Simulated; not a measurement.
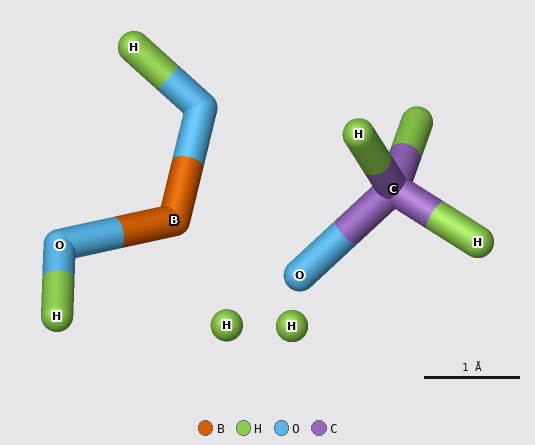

Figure 1. The structure as given in the input (stick view, seen at a tilt). Bond lengths as drawn: B–O 1.36 Å, C–H 1.09 Å, C–O 1.40 Å and H–O 0.95 to 0.96 Å.

## Run report: CH7BO3, geometry relaxation

CH7BO3, computed with UKS PBE-D4/def2-SVP.

The input holds or restrains some coordinates. It belongs to a series of runs on one base structure; here: pulled along the bonds that form and break, towards end A.

**Log**
```
The last accepted step is kept in [file] (removed where the run ends without a failure and the disk answers)
Engine: dft, aarch64-unknown-linux-gnu
Functional definition: PBE
  parameter kappa = 0.804
  parameter beta = 0.06672455060314922
  exchange = pbe_x(kappa = kappa, mu = beta*pi^2/3)
  correlation = pbe_c(beta = beta)
1147 factors; their error is unknown
mean field evaluation 1: about -7942.4900 eV, gradient 5.6e1 eV
mean field evaluation 2: about -7913.8726 eV, gradient 1.0e2 eV
mean field evaluation 4: about -7954.1284 eV, gradient 7.8e0 eV
mean field evaluation 8: about -7954.3441 eV, gradient 1.3e-1 eV
mean field evaluation 16: about -7954.3066 eV, gradient 8.7e-5 eV
mean field -7954.30663879 eV, -292.3153773528 hartree, gradient 5.6e-5 eV, S^2 0.000000; 0 other end points of the search recorded, 0 dependent functions left out
the calculation of the forces begins
reference -7954.30667208 eV, -292.3153785764 hartree; 21, 21 occupied and 84, 84 virtual orbitals, 1147 factors
relax step   1: F+E_penalty+E_count = -7954.50472933 eV  Δ(F+E_penalty+E_count) = +0.000e0 eV  max|allowed force component| = 2.260e0 eV/Å  E_restraint = 33.17426452 eV  max|allowed force component, restraints' pulls added| = 2.688e1 eV/Å  Δτ_max = 0.0000 Å  (30 SCF iters, accepted)
  distance B 0 - O 5 = 1.7506 Å
  distance H 4 - H 1 = 0.9836 Å
  distance B 0 - H 1 = 1.5187 Å
  distance H 4 - O 5 = 1.2827 Å
these checks for a lower state are left out or cut short: starts, cluster_reference, orbital_swaps, neighbouring_geometries, increment
1147 factors; their error is unknown
mean field -7954.33979555 eV, -292.3165958414 hartree, gradient 1.0e-5 eV, S^2 0.000000; 0 other end points of the search recorded, 0 dependent functions left out
[... from here on the field's lines of each further geometry are left out, up to the last ...]
relax step   2: F+E_penalty+E_count = -7954.52678797 eV  Δ(F+E_penalty+E_count) = -2.206e-2 eV  max|allowed force component| = 3.694e0 eV/Å  E_restraint = 15.19101732 eV  max|allowed force component, restraints' pulls added| = 1.813e1 eV/Å  Δτ_max = 0.1950 Å  (35 SCF iters, accepted)
relax step   3: F+E_penalty+E_count = -7954.92344003 eV  Δ(F+E_penalty+E_count) = -3.967e-1 eV  max|allowed force component| = 3.386e0 eV/Å  E_restraint = 4.82915493 eV  max|allowed force component, restraints' pulls added| = 1.088e1 eV/Å  Δτ_max = 0.1950 Å  (34 SCF iters, accepted)
relax step   4: F+E_penalty+E_count = -7955.00698237 eV  Δ(F+E_penalty+E_count) = -8.354e-2 eV  max|allowed force component| = 1.484e0 eV/Å  E_restraint = 0.31267124 eV  max|allowed force component, restraints' pulls added| = 3.364e0 eV/Å  Δτ_max = 0.1972 Å  (34 SCF iters, accepted)
relax step   5: F+E_penalty+E_count = -7955.44788655 eV  Δ(F+E_penalty+E_count) = -4.409e-1 eV  max|allowed force component| = 1.344e0 eV/Å  E_restraint = 0.04060651 eV  max|allowed force component, restraints' pulls added| = 1.354e0 eV/Å  Δτ_max = 0.1912 Å  (36 SCF iters, accepted)
relax step   6: F+E_penalty+E_count = -7955.60529695 eV  Δ(F+E_penalty+E_count) = -1.574e-1 eV  max|allowed force component| = 6.418e-1 eV/Å  E_restraint = 0.02195833 eV  max|allowed force component, restraints' pulls added| = 3.494e-1 eV/Å  Δτ_max = 0.2000 Å  (30 SCF iters, accepted)
relax step   7: F+E_penalty+E_count = -7955.64020363 eV  Δ(F+E_penalty+E_count) = -3.491e-2 eV  max|allowed force component| = 7.590e-1 eV/Å  E_restraint = 0.01525354 eV  max|allowed force component, restraints' pulls added| = 2.838e-1 eV/Å  Δτ_max = 0.2000 Å  (30 SCF iters, accepted)
relax step   8: F+E_penalty+E_count = -7955.65047339 eV  Δ(F+E_penalty+E_count) = -1.027e-2 eV  max|allowed force component| = 8.352e-1 eV/Å  E_restraint = 0.01577465 eV  max|allowed force component, restraints' pulls added| = 3.213e-1 eV/Å  Δτ_max = 0.1578 Å  (30 SCF iters, accepted)
relax step   9: F+E_penalty+E_count = -7955.66789445 eV  Δ(F+E_penalty+E_count) = -1.742e-2 eV  max|allowed force component| = 7.696e-1 eV/Å  E_restraint = 0.01582599 eV  max|allowed force component, restraints' pulls added| = 2.893e-1 eV/Å  Δτ_max = 0.0811 Å  (29 SCF iters, accepted)
the calculation of the forces begins
reference -7955.52407388 eV, -292.3601172671 hartree; 21, 21 occupied and 84, 84 virtual orbitals, 1147 factors
relax step  10: F+E_penalty+E_count = -7955.68161840 eV  Δ(F+E_penalty+E_count) = -1.372e-2 eV  max|allowed force component| = 6.078e-1 eV/Å  E_restraint = 0.01555866 eV  max|allowed force component, restraints' pulls added| = 4.920e-2 eV/Å  Δτ_max = 0.0958 Å  (29 SCF iters, accepted)
  distance B 0 - O 5 = 2.7990 Å
  distance H 4 - H 1 = 1.9227 Å
  distance B 0 - H 1 = 1.1818 Å
  distance H 4 - O 5 = 0.9743 Å
1147 factors; their error is unknown
mean field evaluation 96: about -7955.5609 eV, gradient 2.9e-2 eV
```

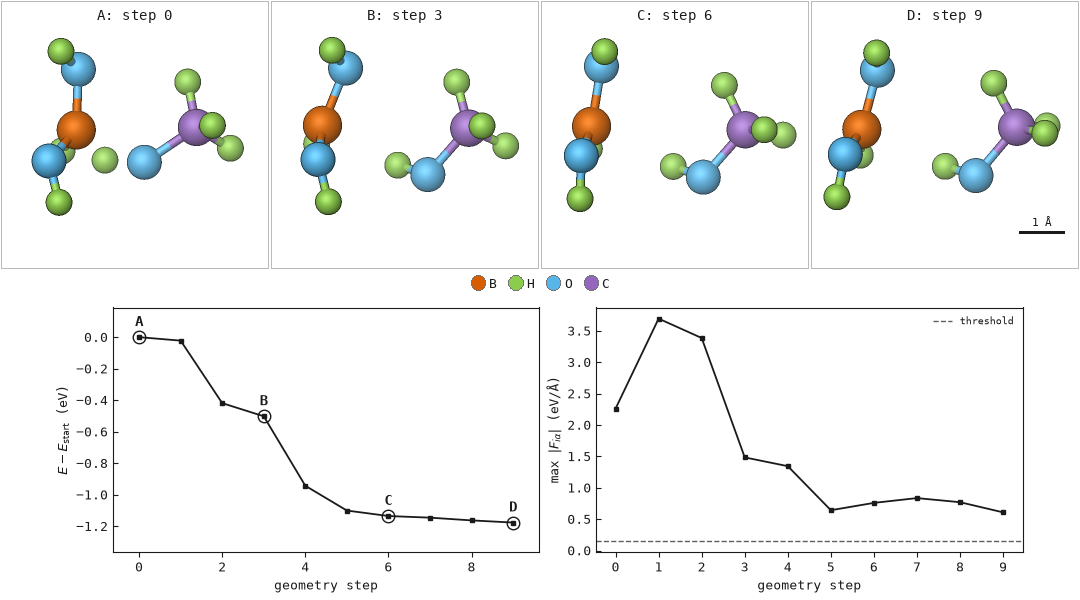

Figure 2. Frames of the restrained relaxation (ball-and-stick view, seen at a tilt) above the curves, on which the letters mark them (the first geometry is step 0 here and step 1 in the log).

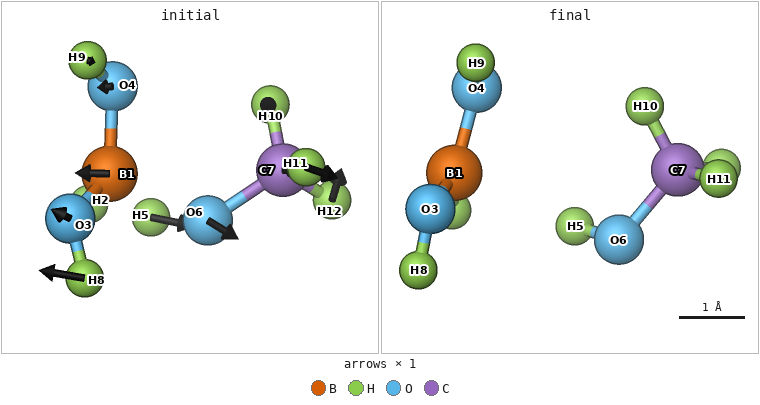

Figure 3. Before (left) and after (right) the restrained relaxation, at one scale (ball-and-stick view, seen at a tilt). The black arrows give the displacements, at true length. H8 moves most after the best rigid fit: 0.73 Å. By element the largest moves are H 0.73 Å, O 0.57 Å, B 0.55 Å, C 0.25 Å. Distances before and after: B1–H2 1.519 → 1.182 Å, H5–O6 1.283 → 0.974 Å, C7–H12 1.092 → 1.117 Å, C7–H10 1.094 → 1.115 Å. New bonds form: B1–H2 (1.52 → 1.18 Å), H5–O6 (1.28 → 0.97 Å). Among the angles that change: H2–B1–O4 107.5° → 117.1°, H2–B1–O3 115.1° → 123.4°, O6–C7–H12 108.4° → 112.8°. Over 9 geometry steps the energy falls by 1.177 eV. The largest force component goes from 2.3 to 0.61 eV/Å. (Atoms are counted from 1 in the order of the input.)

```
mean field -7955.52403977 eV, -292.3601160137 hartree, gradient 1.4e-5 eV, S^2 0.000000; 1 other end points of the search recorded, 0 dependent functions left out
the calculation of the forces begins
reference -7955.52407388 eV, -292.3601172671 hartree; 21, 21 occupied and 84, 84 virtual orbitals, 1147 factors
Total energy: -7955.68165251 eV, -292.3659081750 hartree
Atom 0 at    -0.959094    -1.243087     0.071984 Å, force    -0.607182     0.477263     0.607823 eV/Å
Atom 1 at    -0.195888    -1.821823    -0.620264 Å, force     0.558485    -0.511968    -0.574186 eV/Å
Atom 2 at    -1.162675    -1.550642     1.391227 Å, force    -0.014526     0.005313    -0.023569 eV/Å
Atom 3 at    -1.728002    -0.277720    -0.517827 Å, force     0.034559    -0.006609    -0.009687 eV/Å
Atom 4 at     1.118482    -0.418613    -0.612176 Å, force     0.014281     0.022610    -0.102682 eV/Å
Atom 5 at     1.442439     0.194715     0.072070 Å, force    -0.000814     0.046615     0.131440 eV/Å
Atom 6 at     1.146321     1.517667    -0.340277 Å, force    -0.019502    -0.040699     0.003102 eV/Å
Atom 7 at    -0.536996    -2.218871     1.716901 Å, force     0.013098    -0.006366    -0.000653 eV/Å
Atom 8 at    -2.332828     0.127000     0.133760 Å, force     0.014730     0.000762    -0.006053 eV/Å
Atom 9 at     0.088813     1.633634    -0.672453 Å, force     0.012641     0.008372     0.002856 eV/Å
Atom 10 at     1.301665     2.182037     0.534411 Å, force     0.018387     0.003551    -0.016039 eV/Å
Atom 11 at     1.817764     1.875803    -1.157354 Å, force    -0.024156     0.001157    -0.012350 eV/Å
Dipole moment:    -0.098905    -0.049771     0.061717 e Å
```

**Trajectory as extended XYZ (Å, eV, eV/Å), 10 frames, from step=1 to step=10**
```
12
Properties=species:S:1:pos:R:3:forces:R:3 step=1 energy=-7954.50473
B    -0.6541   -0.7870    0.1548    2.2599   0.4852  -0.6630
H    -0.0009   -1.6372   -0.9208   -0.5020  -0.4760  -0.0544
O    -0.8199   -1.4014    1.3516   -1.0374  -0.1978   0.2799
O    -1.6340   -0.0592   -0.4379    0.1413   0.3029  -0.8453
H     0.6953   -0.9484   -0.8291   -0.2026   0.4081   0.3617
O     0.9133   -0.0179    0.0264   -0.8577  -0.9988   0.4888
C     0.9705    1.3572   -0.2556   -0.0777  -0.3507  -0.1460
H    -0.0187   -1.6776    1.7912    0.7905  -0.1913   0.2454
H    -2.4239    0.0191    0.0974   -0.5949  -0.0091   0.4735
H     0.2180    1.6317   -1.0012   -0.3907   0.3490  -0.4108
H     0.7867    1.9300    0.6574   -0.0598   0.4003   0.4616
H     1.9677    1.5908   -0.6342    0.5312   0.2783  -0.1915
12
Properties=species:S:1:pos:R:3:forces:R:3 step=2 energy=-7954.52679
B    -0.7468   -0.9095    0.1042    1.7964  -1.2973  -1.2820
H    -0.1616   -1.7190   -0.8821   -0.3203   0.6588   0.7588
O    -0.8372   -1.4095    1.3631   -0.7280   0.1073   0.7157
O    -1.6458   -0.0592   -0.4446   -0.1705   0.2311  -0.6868
H     0.8167   -0.8022   -0.7852    0.3353   2.3463   1.5436
O     1.0659    0.0154   -0.0018   -1.3152  -3.6944  -0.3221
C     0.9792    1.3713   -0.2605    0.5151   0.1449  -0.9183
H    -0.0142   -1.6775    1.7878    0.2992  -0.1540  -0.1393
H    -2.4313    0.0223    0.1001   -0.5319   0.3002   0.5483
H     0.2143    1.6324   -1.0048   -0.3495   0.1843  -0.2572
H     0.7867    1.9332    0.6619   -0.0721   0.1060   0.4020
H     1.9741    1.6025   -0.6382    0.5414   1.0668  -0.3629
12
Properties=species:S:1:pos:R:3:forces:R:3 step=3 energy=-7954.92344
B    -0.8671   -1.0543    0.0533    1.5273  -0.7549  -0.3581
H    -0.2783   -1.7542   -0.8380   -0.2667   0.2776   0.4762
O    -0.8484   -1.4058    1.3786   -0.8501   0.3211   0.1985
O    -1.6533   -0.0589   -0.4489   -0.4234  -0.4259  -0.3846
H     0.9294   -0.6673   -0.7411    0.3830   1.8562   0.8900
O     1.1986    0.0307   -0.0298   -0.9780  -3.3858   0.2564
C     0.9899    1.3747   -0.2724    0.6944   0.3767  -0.7091
H    -0.0120   -1.6793    1.7808    0.1195  -0.2100  -0.3744
H    -2.4365    0.0310    0.1061   -0.3830   0.5331   0.5008
H     0.2103    1.6322   -1.0072   -0.2795  -0.0614  -0.1737
H     0.7866    1.9293    0.6635   -0.0388  -0.1246   0.1680
H     1.9808    1.6219   -0.6449    0.4954   1.5978  -0.4899
12
Properties=species:S:1:pos:R:3:forces:R:3 step=4 energy=-7955.00698
B    -0.9996   -1.1973    0.0237    1.0344   1.4165   1.1015
H    -0.3872   -1.7875   -0.7909    0.4616  -0.8515  -0.7141
O    -0.8756   -1.3906    1.3829   -0.7144   0.0774  -0.0528
O    -1.6873   -0.1006   -0.4620   -0.8702  -1.1067  -0.0017
H     1.0401   -0.5630   -0.7051   -0.3739  -0.2018  -0.7355
O     1.3569    0.0434   -0.0336   -0.3613  -0.8905   1.3171
C     1.0268    1.3820   -0.2872    0.7731   0.2909  -0.1352
H    -0.0249   -1.6917    1.7513   -0.2142  -0.2138  -0.5268
H    -2.4435    0.0626    0.1316    0.0889   0.5634   0.2225
H     0.2087    1.6121   -1.0035   -0.0158  -0.3918  -0.0279
H     0.7878    1.9173    0.6615    0.0701  -0.1756  -0.0548
H     1.9977    1.7134   -0.6687    0.1218   1.4836  -0.3922
12
Properties=species:S:1:pos:R:3:forces:R:3 step=5 energy=-7955.44789
B    -0.9954   -1.1851    0.0292   -0.3699   0.9496  -0.4953
H    -0.3887   -1.8213   -0.7777    0.4875  -0.3571  -0.4203
O    -0.9444   -1.3812    1.3654   -0.0902   0.1068   0.8238
O    -1.8317   -0.2154   -0.5124   -0.6876  -0.5098   1.3437
H     1.0588   -0.5457   -0.6764   -0.0324   0.1131  -0.1766
O     1.4848    0.0556   -0.0395   -0.4210  -0.3285   0.2894
C     1.1039    1.3984   -0.2989    0.3702   0.0844  -0.0700
H    -0.1077   -1.7281    1.7277   -0.2107  -0.1407  -0.3206
H    -2.4457    0.0941    0.2231    0.8456  -0.0903  -0.9042
H     0.2280    1.5447   -0.9807    0.2651  -0.2881   0.0454
H     0.8229    1.8995    0.6573    0.1648  -0.0380  -0.0542
H     2.0152    1.8845   -0.7173   -0.3214   0.4986  -0.0613
12
Properties=species:S:1:pos:R:3:forces:R:3 step=6 energy=-7955.60530
B    -1.0344   -1.2214    0.0601   -0.0942   0.5891   0.4390
H    -0.3143   -1.8002   -0.6817    0.3646  -0.5492  -0.6418
O    -1.0019   -1.4034    1.4118   -0.0126  -0.0802   0.2977
O    -1.9143   -0.3309   -0.4911   -0.2715   0.0539   0.3494
H     1.0766   -0.4715   -0.7613    0.0867   0.1779   0.0518
O     1.4281    0.0802   -0.0350   -0.2383  -0.0193   0.0192
C     1.1541    1.4479   -0.3201    0.1426  -0.1826   0.0966
H    -0.2152   -1.8961    1.7140   -0.1985   0.0535  -0.1437
H    -2.4363    0.1021    0.2243    0.1998  -0.1372  -0.3172
H     0.2902    1.5944   -1.0080    0.0631  -0.0418   0.0266
H     0.9056    1.9666    0.6344    0.0669  -0.0410  -0.0887
H     2.0618    1.9325   -0.7475   -0.1084   0.1769  -0.0890
12
Properties=species:S:1:pos:R:3:forces:R:3 step=7 energy=-7955.64020
B    -1.0061   -1.2181    0.0494   -0.7590   0.5872   0.7072
H    -0.2947   -1.7766   -0.7107    0.5541  -0.5491  -0.5769
O    -1.0499   -1.4562    1.3986    0.0646  -0.0179  -0.1100
O    -1.8981   -0.3321   -0.4940    0.1629   0.0303  -0.0636
H     1.1092   -0.4641   -0.6439    0.0462  -0.0056  -0.1358
O     1.4462    0.1260    0.0527   -0.0383   0.1112   0.1177
C     1.1614    1.4648   -0.3256    0.0513  -0.0272   0.0686
H    -0.3061   -2.0066    1.6949    0.0138  -0.0415   0.0321
H    -2.4110    0.1195    0.2033   -0.0258  -0.0560   0.0213
H     0.2125    1.5524   -0.8983   -0.0594   0.0308   0.0287
H     1.0551    2.0668    0.6040    0.0208  -0.0159  -0.0877
H     1.9813    1.9242   -0.9304   -0.0311  -0.0463  -0.0016
12
Properties=species:S:1:pos:R:3:forces:R:3 step=8 energy=-7955.65047
B    -0.9856   -1.2363    0.0543   -0.8352   0.6454   0.8173
H    -0.2562   -1.7959   -0.6871    0.5818  -0.5633  -0.5383
O    -1.1057   -1.5076    1.3977    0.2474  -0.1441  -0.2373
O    -1.8195   -0.3049   -0.5087    0.2026  -0.0574  -0.0532
H     1.1083   -0.4393   -0.6011    0.0418  -0.0588  -0.1426
O     1.4471    0.1630    0.0838    0.0404   0.2117   0.0537
C     1.1592    1.4901   -0.3317   -0.1009   0.2269  -0.1250
H    -0.4126   -2.1226    1.7052   -0.1472   0.1085  -0.0341
H    -2.3659    0.1345    0.1691   -0.0392  -0.0243   0.0580
H     0.1341    1.5664   -0.7912    0.3213   0.0814   0.1956
H     1.1871    2.1411    0.5793   -0.0206  -0.1552  -0.3014
H     1.9098    1.9116   -1.0697   -0.2923  -0.2708   0.3072
12
Properties=species:S:1:pos:R:3:forces:R:3 step=9 energy=-7955.66789
B    -0.9680   -1.2293    0.0732   -0.7696   0.3876   0.7297
H    -0.2263   -1.8054   -0.6442    0.5914  -0.5074  -0.5364
O    -1.1457   -1.5348    1.4023    0.2893  -0.1066  -0.1312
O    -1.7727   -0.2884   -0.5097    0.1066   0.0368   0.0051
H     1.1154   -0.4262   -0.6326    0.0414  -0.0307  -0.1035
O     1.4596    0.1712    0.0551   -0.0378   0.1677   0.0762
C     1.1543    1.5009   -0.3385   -0.0150   0.0878  -0.0312
H    -0.4756   -2.1711    1.7219   -0.1966   0.1646  -0.0825
H    -2.3555    0.1307    0.1523   -0.0038  -0.0163   0.0087
H     0.1196    1.5912   -0.7526    0.1218   0.0289   0.0817
H     1.2189    2.1472    0.5671    0.0003  -0.0896  -0.1332
H     1.8758    1.9140   -1.0941   -0.1281  -0.1227   0.1164
12
Properties=species:S:1:pos:R:3:forces:R:3 step=10 energy=-7955.68162
B    -0.9591   -1.2431    0.0720   -0.6072   0.4773   0.6078
H    -0.1959   -1.8218   -0.6203    0.5585  -0.5120  -0.5742
O    -1.1627   -1.5506    1.3912   -0.0145   0.0053  -0.0236
O    -1.7280   -0.2777   -0.5178    0.0346  -0.0066  -0.0097
H     1.1185   -0.4186   -0.6122    0.0143   0.0226  -0.1027
O     1.4424    0.1947    0.0721   -0.0008   0.0466   0.1314
C     1.1463    1.5177   -0.3403   -0.0195  -0.0407   0.0031
H    -0.5370   -2.2189    1.7169    0.0131  -0.0064  -0.0007
H    -2.3328    0.1270    0.1338    0.0147   0.0008  -0.0061
H     0.0888    1.6336   -0.6725    0.0126   0.0084   0.0029
H     1.3017    2.1820    0.5344    0.0184   0.0036  -0.0160
H     1.8178    1.8758   -1.1574   -0.0242   0.0012  -0.0123
```

The run was set up as follows.

**The input**
```yaml
crystal:
  periodic: [false, false, false]
  atoms:
    - { symbol: B, position_ang: [-0.6541, -0.787, 0.1548] }
    - { symbol: H, position_ang: [-0.0009, -1.6372, -0.9208] }
    - { symbol: O, position_ang: [-0.8199, -1.4014, 1.3516] }
    - { symbol: O, position_ang: [-1.634, -0.0592, -0.4379] }
    - { symbol: H, position_ang: [0.6953, -0.9484, -0.8291] }
    - { symbol: O, position_ang: [0.9133, -0.0179, 0.0264] }
    - { symbol: C, position_ang: [0.9705, 1.3572, -0.2556] }
    - { symbol: H, position_ang: [-0.0187, -1.6776, 1.7912] }
    - { symbol: H, position_ang: [-2.4239, 0.0191, 0.0974] }
    - { symbol: H, position_ang: [0.218, 1.6317, -1.0012] }
    - { symbol: H, position_ang: [0.7867, 1.93, 0.6574] }
    - { symbol: H, position_ang: [1.9677, 1.5908, -0.6342] }
magnetization:
  spin_polarized: true
basis:
  gaussian: { orbitals: def2-SVP }
hamiltonian:
  xc: pbe
  dispersion: d4
relax:
  f_tol: 0.15
  max_steps: 25
  restrain:
    - { distance: [0, 5], at: 2.8, k: 30.0 }
    - { distance: [4, 1], at: 1.92, k: 30.0 }
    - { distance: [0, 1], at: 1.15, k: 30.0 }
    - { distance: [4, 5], at: 0.97, k: 30.0 }
```

Command:
```bash
dft run input.yaml --threads 4 --pin off --max-ram 5120MiB --backend cpu --events-out ev --progress --plain --runs-dir out
```

**Results in brief**

```tsv
quantity	value
outcome	converged under the restraints of the input
total energy	−7955.6817 eV
mean-field energy	−7955.5241 eV
largest force (length of the vector) at the end, held atoms and coordinates included	0.983 eV/Å
hardware	4 threads of Arm Neoverse N1, 16 GiB of memory available, shared host
wall time	28 s (CPU time 1.7 min)
peak memory	0.17 GiB
```
